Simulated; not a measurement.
# H6PbCBr3N (CH3NH3PbBr3): a band-gap study from PBEsol to G0W0 at the band limit

Aim: a best estimate of the quasiparticle gap of H6PbCBr3N (CH3NH3PbBr3), with each correction and its cost laid out.

Method: density functionals, hybrids, G0W0, plane waves, PAW.

The structure was built from a prototype and need not be the compound's stable phase.

## (1) The structure

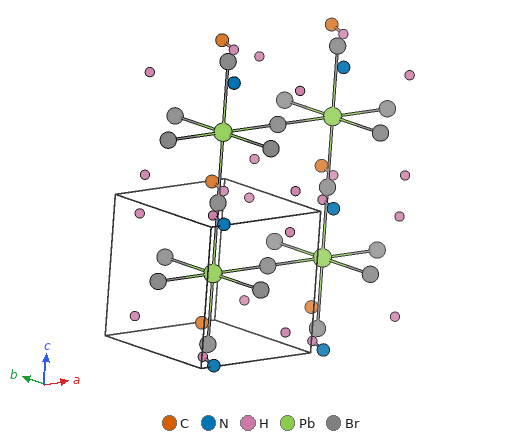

The cell as given, slightly off an axis (carbon orange, nitrogen blue, hydrogen pink, lead green, bromine grey). 2×1×2 cells are drawn. Bonds to atoms that aren't drawn are left out. Some periodic images of atoms are drawn too.

The start is a generated structure, not a measured one. Spin-orbit coupling is left out unless a step names it.

## (2) Relaxing the structure

Gaps follow bond lengths, so the structure is brought to rest first.

This step: DFT, PBEsol-D3(BJ), plane waves, PAW; PAW set soft_1.

Input file input.yaml:

```yaml
crystal:
  lattice:
    - [5.93, 0.0, 0.0]
    - [0.0, 5.93, 0.0]
    - [0.0, 0.0, 5.93]
  atoms:
    - { symbol: C, position: [0.874823685, 0.9899858948, 0.9962447106] }
    - { symbol: "N", position: [0.125176315, 0.0100141052, 0.0037552894] }
    - { symbol: H, position: [0.8286720535, 0.813102233, 0.975340682] }
    - { symbol: H, position: [0.1920075275, 0.9494348484, 0.855742094] }
    - { symbol: H, position: [0.8103035488, 0.0880121797, 0.8545309822] }
    - { symbol: H, position: [0.16880263, 0.1766069147, 0.0234465015] }
    - { symbol: H, position: [0.8040318015, 0.0543261796, 0.153418558] }
    - { symbol: H, position: [0.1861011248, 0.9177111395, 0.137218743] }
    - { symbol: Pb, position: [0.5, 0.5, 0.5] }
    - { symbol: Br, position: [0.5, 0.5, 0.0] }
    - { symbol: Br, position: [0.5, 0.0, 0.5] }
    - { symbol: Br, position: [0.0, 0.5, 0.5] }
kpoints:
  mp_grid: { grid: [4, 4, 4] }
hamiltonian:
  xc: pbesol
  dispersion: d3bj
  pseudopotentials: { kind: paw, paw: { folder: soft_1 }, xc_functional: pbe }
scf:
  occupations: { method: fermi_dirac, width: 0.02 }
relax:
  f_tol: 0.02
  max_steps: 100
  cell: {}
```

On the command line:

```console
> dft run input.yaml --threads 2 --pin off --max-ram 92160MiB --backend cuda --events-out ev --progress --plain --runs-dir out --devices 1 --max-vram 13GiB
```

Numbers of over 12 decimals in the logs are rounded to 6 here.

What it wrote:

```text
GPUs: using 1 of 1 available (devices: 1).
Engine: dft, x86_64-unknown-linux-gnu
Pseudopotentials: kind: paw
Pseudopotential: C, paw, valence charge 4, recommended cutoff 420 eV (normal), soft_1/C.paw
Pseudopotential: N, paw, valence charge 5, recommended cutoff 420 eV (normal), soft_1/N.paw
Pseudopotential: H, paw, valence charge 1, recommended cutoff 420 eV (normal), soft_1/H.paw
Pseudopotential: Pb, paw, valence charge 14, recommended cutoff 420 eV (normal), soft_1/Pb.paw
Pseudopotential: Br, paw, valence charge 7, recommended cutoff 420 eV (normal), soft_1/Br.paw
Functional definition: PBEsol
  exchange = pbesol_x
  correlation = pbesol_c
device memory: the entry about to start is reckoned to put 1.8 GiB on a device that reports 34.2 GiB free (of which the cap on the GPU budget leaves the run 13.0 GiB)
GPU FFT provider: cuFFT
GPU libraries: cuBLAS 13.8.2, cuFFT 12.4.0, cuSOLVER 12.3.4
Crystal: 12 atoms, lattice volume = 208.528 Å³
Basis set: ecut = 420 eV, 4067 PW (Γ), exchange–correlation on 80×80×80 points (8 copies of the dense FFT grid, shifted against one another)
Bands: 37, of which v1, the nominal top of the filled ones, is band 25 counted from 1 (24 counted from 0)
Symmetry: 1 space group operations
Space group: P1 (ITA 1), of the structure as read, at distance tolerance 5.9e-5 Å
k-points: 36 of 64 (time reversal used)
Non-local potential: C, projectors of the file, l = 0: 2, l = 1: 2, l = 2: 1
Non-local potential: N, projectors of the file, l = 0: 2, l = 1: 2, l = 2: 1
Non-local potential: H, projectors of the file, l = 0: 2, l = 1: 1
Non-local potential: Pb, projectors of the file, l = 0: 2, l = 1: 2, l = 2: 2, l = 3: 1
Non-local potential: Br, projectors of the file, l = 0: 2, l = 1: 2, l = 2: 2
PAW form: soft (Blöchl's): semilocal exchange-correlation on the pseudo side does not see the compensation charge
PAW frozen core: C, regenerated for the run's functional, and the local potential with it (the file was generated under x = pbe(κ = 0.804, μ = 0.219515), c = pbe(β = 0.066725))
PAW frozen core: N, regenerated for the run's functional, and the local potential with it (the file was generated under x = pbe(κ = 0.804, μ = 0.219515), c = pbe(β = 0.066725))
PAW frozen core: Pb, regenerated for the run's functional, and the local potential with it (the file was generated under x = pbe(κ = 0.804, μ = 0.219515), c = pbe(β = 0.066725))
PAW frozen core: Br, regenerated for the run's functional, and the local potential with it (the file was generated under x = pbe(κ = 0.804, μ = 0.219515), c = pbe(β = 0.066725))
PAW one-centre angular grid: C, 110 points (default); XC on 64 Gauss nodes
PAW one-centre angular grid: N, 110 points (default); XC on 64 Gauss nodes
[...]
E_kinetic    = 986.400125
  E_local      = -2856.023943  (includes V_loc(G=0)·N_el)
  E_nonlocal   = 525.311330
  E_hartree    = 1012.837583
  E_xc         = -946.582975
  E_vxc        = -665.175625  (∫ρ·V_xc dr)
  E_paw        = -17270.479708  (= ΣΔE_a)
  E_vpaw       = -315.065643  (= ΣTr[D̂ρ^β])
  E_aug_tail   = -0.005247  (compensation charges beyond the density's cutoff)
  E_ewald      = -2143.748580
  E_disp       = -1.129899  (pairwise vdW)
  E_core_change = 0.388182  (= ΣΔE_core)
  E_smearing   = -0.000000  (= −TS)
  E_closure    = -0.000000  (closes the sum)
  Σ components = -20693.033133   (vs F -20693.033133, Δ=0.00e0)
--- Forces (eV/Å), atoms counted from 1 ---
  atom   1  C      0.00031199     0.00098322    -0.00114177
  atom   2  N     -0.00051034    -0.00164538    -0.00072289
  atom   3  H     -0.00022505    -0.00244433     0.00063034
  atom   4  H     -0.00089226     0.00036146     0.00344701
  atom   5  H     -0.00175538    -0.00043197    -0.00012587
  atom   6  H      0.00098385     0.00134450    -0.00084607
  atom   7  H      0.00007034    -0.00009153    -0.00061349
  atom   8  H      0.00131402    -0.00022676    -0.00169441
  atom   9  Pb     0.00102324    -0.00103845     0.00008444
  atom  10  Br     0.00172206     0.00309309     0.00003730
  atom  11  Br    -0.00250856     0.00038330     0.00080143
  atom  12  Br     0.00046914    -0.00028661     0.00014315
  max |Σ_I F_I| component: 3.06e-6 eV/Å
--- Stress (GPa, compression-positive) ---
       -0.000611       0.004848       0.003919
        0.004848       0.013989       0.002544
        0.003919       0.002544      -0.015508
  P = ⅓ Tr σ = -0.0007 GPa (-0.007 kbar)
--- Band table (eV; the first three rows and the last of 36) ---
  k-point 0: bands = [... 21 lower, 0.9325, 0.9977, 1.2029, 1.2928, 6.5360, 7.6198, 7.8134, 8.0588, ... 8 higher]
  k-point 1: bands = [... 21 lower, 0.9101, 1.0101, 1.2223, 1.3402, 6.8633, 7.1698, 7.5898, 8.1653, ... 8 higher]
  k-point 2: bands = [... 21 lower, 1.0045, 1.1372, 1.2337, 1.7364, 5.7828, 7.4549, 8.0785, 8.1034, ... 8 higher]
  k-point 35: bands = [... 21 lower, 1.1310, 1.4801, 1.4839, 2.7459, 4.7612, 4.7910, 5.0741, 7.9090, ... 8 higher]
--- Relaxed structure (16 steps of the walk, 16 accepted, 2 SCFs on fresh bases) ---
  F+E_penalty+E_count = -20693.03313293 eV   max|allowed force component| = 3.447e-3 eV/Å   (the final SCF, on the basis selected at the relaxed cell)
  cell:  # Å, volume = 199.1478 Å³
    - [5.821319, 0.032416, 0.00227126]
    - [0.032416, 5.940416, -0.00472108]
    - [0.00227126, -0.00472108, 5.759048]
  atoms:
    - { symbol: C, position: [0.904791, 0.954031, 0.999676] }
    - { symbol: N, position: [0.133100, 0.059819, 0.000403052] }
    - { symbol: H, position: [0.928264, 0.770429, 0.998164] }
    - { symbol: H, position: [0.228547, 1.014644, 0.853203] }
    - { symbol: H, position: [0.811108, 0.00787117, 0.843481] }
    - { symbol: H, position: [0.124590, 0.234717, 0.00169849] }
    - { symbol: H, position: [0.810958, 0.00600731, 0.156767] }
    - { symbol: H, position: [0.228356, 1.013205, 0.146915] }
    - { symbol: Pb, position: [0.484565, 0.490618, 0.499848] }
    - { symbol: Br, position: [0.419029, 0.544518, -0.000133202] }
    - { symbol: Br, position: [0.440937, -0.013210, 0.500151] }
    - { symbol: Br, position: [-0.024327, 0.416543, 0.499524] }
[key lines of the parts left out:]
SCF converged after 4 iterations
Free energy (F): -20693.033133 eV
Fermi energy:    3.751208 eV
```

It took 74 s on 1 × NVIDIA H100 80GB HBM3 (shared by 6 runs) with 2 threads of AMD EPYC 7R13 (Zen 3), shared host; peak memory 1 GiB.

Step by step:

```
step  energy less that of the first step (eV)  largest force component (eV/Å)  pressure (GPa)  volume (Å³)
   1                                   0.0000                          1.0929           -0.32       208.53
   2                                  -0.1494                          0.8510            0.14       201.54
   3                                  -0.2036                          0.2304           -0.03       200.77
   4                                  -0.2114                          0.0733           -0.03       200.81
   5                                  -0.2178                          0.0955            0.01       201.16
   6                                  -0.2276                          0.1537           -0.13       201.93
   7                                  -0.2350                          0.1732           -0.28       201.31
   8                                  -0.2439                          0.1573           -0.07       200.45
   9                                  -0.2468                          0.2489           -0.32       199.21
  10                                  -0.2504                          0.0960            0.14       199.28
  11                                  -0.2535                          0.0444           -0.01       199.75
  12                                  -0.2542                          0.0912           -0.12       199.51
  13                                  -0.2543                          0.0650           -0.11       199.90
  14                                  -0.2551                          0.0178            0.02       199.30
  15                                  -0.2552                          0.0108            0.00       199.36
 16*                                  -0.2505                          0.0124           -0.03       199.36
  17                                  -0.2507                          0.0035            0.00       199.15
 18*                                  -0.2505                          0.0034            0.00       199.15
```

Relaxation steps marked * repeat the geometry before them on a plane-wave basis chosen anew for their cell, so energy and pressure can jump there.

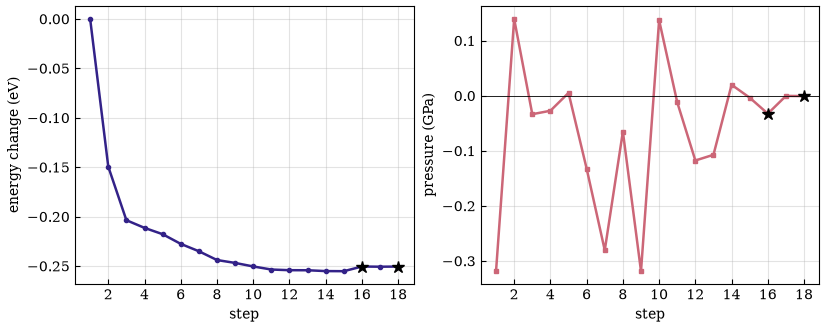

Energy and pressure along the relaxation. Stars mark steps on a basis chosen anew.

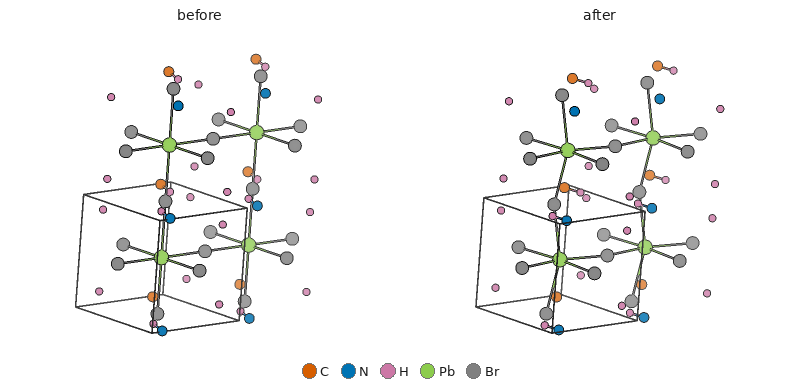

The structure before and after the relaxation, drawn at the same scale. Bonds to atoms that aren't drawn are left out.

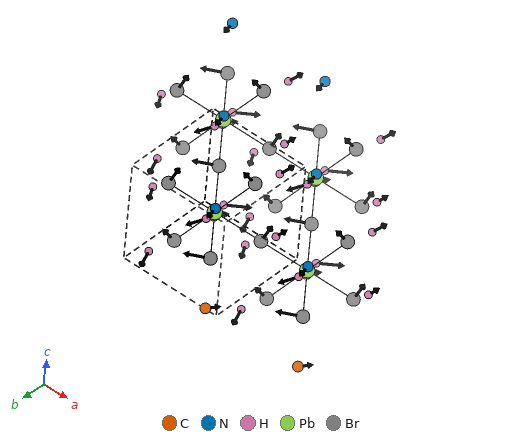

Displacements in the relaxation, exaggerated, measured against the changing cell; the longest in the cell stands for 0.64 Å. Bonds to atoms that aren't drawn are left out. 2×1×2 cells are drawn. Some periodic images of atoms are drawn too.

```csv
cell as run,before,after,change
a (Å),5.930,5.821,-1.8 %
b (Å),5.930,5.941,+0.2 %
c (Å),5.930,5.759,-2.9 %
α (°),90.00,90.09,+0.1 %
β (°),90.00,89.96,-0.0 %
γ (°),90.00,89.37,-0.7 %
volume (Å³/atom),17.38,16.60,-4.5 %
```

The atoms that moved most (Å, as changes of fractional coordinates times the final cell):

```
atom      dx      dy      dz  length
  H3   0.578  -0.250   0.132   0.644
  H8   0.249   0.569   0.055   0.623
Br10  -0.470   0.262  -0.001   0.538
Br12  -0.144  -0.497  -0.002   0.517
  H5   0.002  -0.476  -0.063   0.480
  H6  -0.256   0.344  -0.126   0.446
  H4   0.215   0.389  -0.015   0.444
Br11  -0.344  -0.080   0.001   0.354
```

## (3) PBEsol bands

The cheap functional maps the bands first; the places of the edges decide which points the dearer methods must see.

This step: DFT, PBEsol, plane waves, PAW; PAW set soft_1.

Input file input.yaml:

```yaml
crystal:
  lattice:
    - [5.8213187309, 0.0324159757, 0.0022712583]
    - [0.0324159757, 5.9404160638, -0.0047210805]
    - [0.0022712583, -0.0047210805, 5.7590484621]
  atoms:
    - { symbol: C, position: [0.9047910036, 0.9540312406, 0.9996755484] }
    - { symbol: "N", position: [0.1331001664, 0.0598188283, 0.000403052] }
    - { symbol: H, position: [0.9282636413, 0.7704293229, 0.9981643961] }
    - { symbol: H, position: [0.2285468519, 1.0146442665, 0.8532031015] }
    - { symbol: H, position: [0.8111075916, 0.007871173, 0.8434813284] }
    - { symbol: H, position: [0.1245904708, 0.2347170579, 0.0016984932] }
    - { symbol: H, position: [0.8109581835, 0.0060073127, 0.1567673347] }
    - { symbol: H, position: [0.2283561027, 1.0132046161, 0.1469151635] }
    - { symbol: Pb, position: [0.484565248, 0.4906182816, 0.4998481534] }
    - { symbol: Br, position: [0.4190289606, 0.5445179638, -0.0001332024] }
    - { symbol: Br, position: [0.4409374489, -0.0132096713, 0.500150562] }
    - { symbol: Br, position: [-0.0243269835, 0.4165431027, 0.4995236299] }
kpoints:
  mp_grid: { grid: [4, 4, 4] }
  band_path:
    path:
      - [[0.0, 0.0, 0.0], [0.5, 0.0, 0.0], [0.5, 0.5, 0.0], [0.0, 0.0, 0.0], [0.5, 0.5, 0.5], [0.5, 0.0, 0.0]]
      - [[0.5, 0.5, 0.0], [0.5, 0.5, 0.5]]
    npoints: 10
hamiltonian:
  xc: pbesol
  pseudopotentials: { kind: paw, paw: { folder: soft_1 }, xc_functional: pbe }
scf:
  occupations: { method: fermi_dirac, width: 0.02 }
  n_extra_bands: 8
output:
  eigenvalues: true
  forces: true
  stress: true
  write_density: true
  write_potential: true
  elf: true
  volumetric_format: npy
```

What it wrote:

```text
[...]
GPUs: using 1 of 1 available (devices: 1).
[...]
GPU FFT provider: cuFFT
GPU libraries: cuBLAS 13.8.2, cuFFT 12.4.0, cuSOLVER 12.3.4
Crystal: 12 atoms, lattice volume = 199.148 Å³
Basis set: ecut = 420 eV, 3881 PW (Γ), exchange–correlation on 80×80×80 points (8 copies of the dense FFT grid, shifted against one another)
Bands: 33, of which v1, the nominal top of the filled ones, is band 25 counted from 1 (24 counted from 0)
Symmetry: 1 space group operations
[...]
k-points: 36 of 64 (time reversal used)
[...]
GPU buffer pool allocated for 64000 grid points (all kernels)
[...]
SCF iter   1: F=—  HF=-20694.341534 eV  |F-HF|=—  |Δ(HF+E_count)|=         —  Δρ=6.41e-2  dr2=7.63e0  ethr=3.10e-3  ⟨swp⟩=7.6  Hψ=5946  notcnv=0
[...]
SCF iter   9: F=-20691.903234 eV  HF=-20691.903234 eV  |F-HF|=4.53e-8  |Δ(HF+E_count)|=   1.33e-6  Δρ=3.60e-6  dr2=3.62e-8  ethr=2.00e-10  ⟨swp⟩=20.8  Hψ=12076  notcnv=0
SCF 1 converged in 9 iterations: F = -20691.903234 eV  dr2 = 3.62e-8
[...]
NSCF: frozen V_eff on 62 k-points
SCF converged after 9 iterations
Free energy (F): -20691.903234 eV
[...]
Internal energy: -20691.903234 eV  (E = F + TS)
E sigma→0 (E₀):  -20691.903234 eV
Fermi energy:    3.751210 eV
[...]
--- Forces (eV/Å), atoms counted from 1 ---
  atom   1  C     -0.00059599    -0.00031964    -0.00114257
  atom   2  N      0.00334228     0.00047910    -0.00069906
  atom   3  H     -0.00042941    -0.00206648     0.00060809
  atom   4  H     -0.00032140     0.00063830     0.00217440
  atom   5  H     -0.00188849    -0.00049915    -0.00064293
  atom   6  H      0.00237642     0.00165790    -0.00081815
  atom   7  H     -0.00006784    -0.00014986    -0.00009631
  atom   8  H      0.00188148     0.00005551    -0.00043273
  atom   9  Pb    -0.00413739    -0.00300291     0.00008330
  atom  10  Br    -0.00027986     0.00373025     0.00001729
  atom  11  Br    -0.00448059     0.00152775     0.00081133
  atom  12  Br     0.00463755    -0.00204881     0.00013740
  max |Σ_I F_I| component: 3.68e-5 eV/Å
--- Stress (GPa, compression-positive) ---
        0.966024      -0.004061       0.003922
       -0.004061       0.972715       0.002393
        0.003922       0.002393       0.943678
  P = ⅓ Tr σ = 0.9608 GPa (9.608 kbar)
--- Band table (eV; the first three rows and the last of 36) ---
  k-point 0: bands = [... 21 lower, 0.9325, 0.9977, 1.2029, 1.2927, 6.5359, 7.6197, 7.8135, 8.0587, ... 4 higher]
  k-point 1: bands = [... 21 lower, 0.9100, 1.0101, 1.2223, 1.3402, 6.8633, 7.1698, 7.5898, 8.1652, ... 4 higher]
  k-point 2: bands = [... 21 lower, 1.0045, 1.1371, 1.2337, 1.7364, 5.7828, 7.4549, 8.0784, 8.1032, ... 4 higher]
  k-point 35: bands = [... 21 lower, 1.1310, 1.4801, 1.4839, 2.7459, 4.7612, 4.7910, 5.0742, 7.9090, ... 4 higher]
```

The job ended after 8.5 s (1 × NVIDIA H100 80GB HBM3 (shared by 6 runs) with 2 threads; peak memory 1 GiB; 11 s of CPU time).

Numbers from this step:

- pressure: 0.9608 GPa
- filled bands: 25
- gap: 2.006 eV
- valence top at: R
- conduction bottom at: k = (0.500, 0.500, 0.450)
- least direct gap: 2.015 eV

The gap is indirect, with the least direct gap 0.009 eV higher.

Electronic bands along the path, in eV, zero at the top of the highest nominally filled band:

| point | band 22 | band 23 | band 24 | band 25 | band 26 | band 27 | band 28 | band 29 |
| --- | --- | --- | --- | --- | --- | --- | --- | --- |
| Γ | -1.81 | -1.75 | -1.54 | -1.45 | 3.79 | 4.87 | 5.07 | 5.31 |
| X | -1.80 | -1.73 | -1.53 | -0.87 | 2.97 | 4.28 | 4.87 | 5.18 |
| M | -1.79 | -1.78 | -1.21 | -0.56 | 2.45 | 2.54 | 4.88 | 5.25 |
| Γ | -1.81 | -1.75 | -1.54 | -1.45 | 3.79 | 4.87 | 5.07 | 5.31 |
| R | -1.61 | -1.27 | -1.26 | 0.00 | 2.02 | 2.05 | 2.33 | 5.16 |
| X | -1.80 | -1.73 | -1.53 | -0.87 | 2.97 | 4.28 | 4.87 | 5.18 |
| jump to M | -1.79 | -1.78 | -1.21 | -0.56 | 2.45 | 2.54 | 4.88 | 5.25 |
| R | -1.61 | -1.27 | -1.26 | 0.00 | 2.02 | 2.05 | 2.33 | 5.16 |

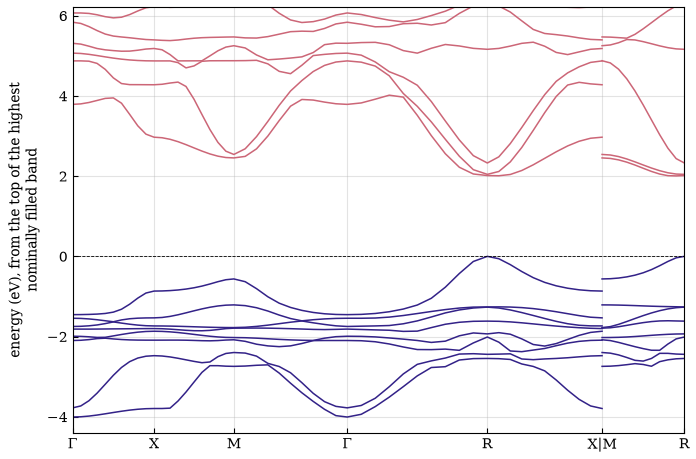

Electronic bands along the path; lines of filled and empty bands in two colours.

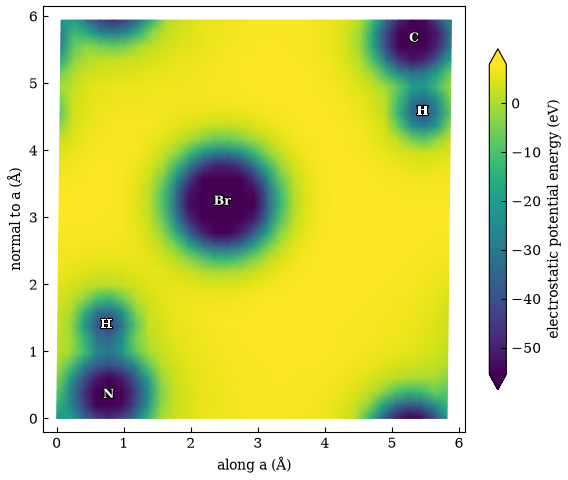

Electrostatic potential energy in the ab plane at fractional z = 0.000, with atoms of C and N and H and Br within 0.2 Å of it. With pseudopotentials it is smooth inside the atoms' cores, unlike the true potential.

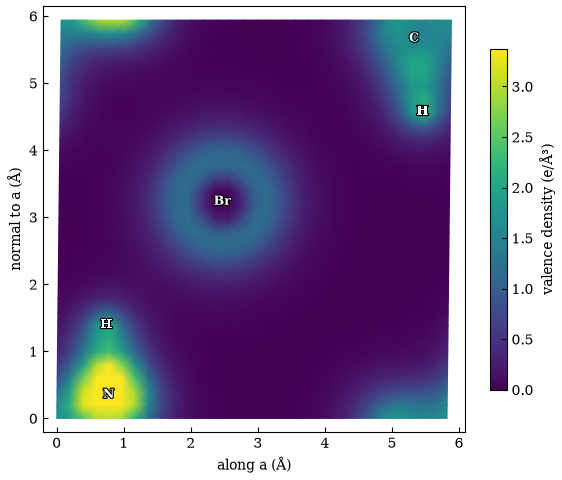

Valence density in the ab plane at fractional z = 0.000, with atoms of C and N and H and Br within 0.2 Å of it. It is the smooth field of the valence electrons, not physical close to the nuclei.

(Continued in part 2 of 3.)

[Paths, hosts, dates, memory and timing lines, banners, echoed tables and standing remarks are left out of the program output.]

[Logs are printed without paths, hosts, clocks, repeated set-up lines and the standing remarks that a program may print on its own settings, such as how far it seeks lower states.]

[Runs of the session that timed out or met a known fault of the program may be left out.]

[Cells called generated may have been cut or substituted from an entry of the Crystallography Open Database or the Materials Project.]

[Hosts, paths, dates, database ids (printed as entryN), source tags and the programs' standing remarks are cut or masked in the printed files.]
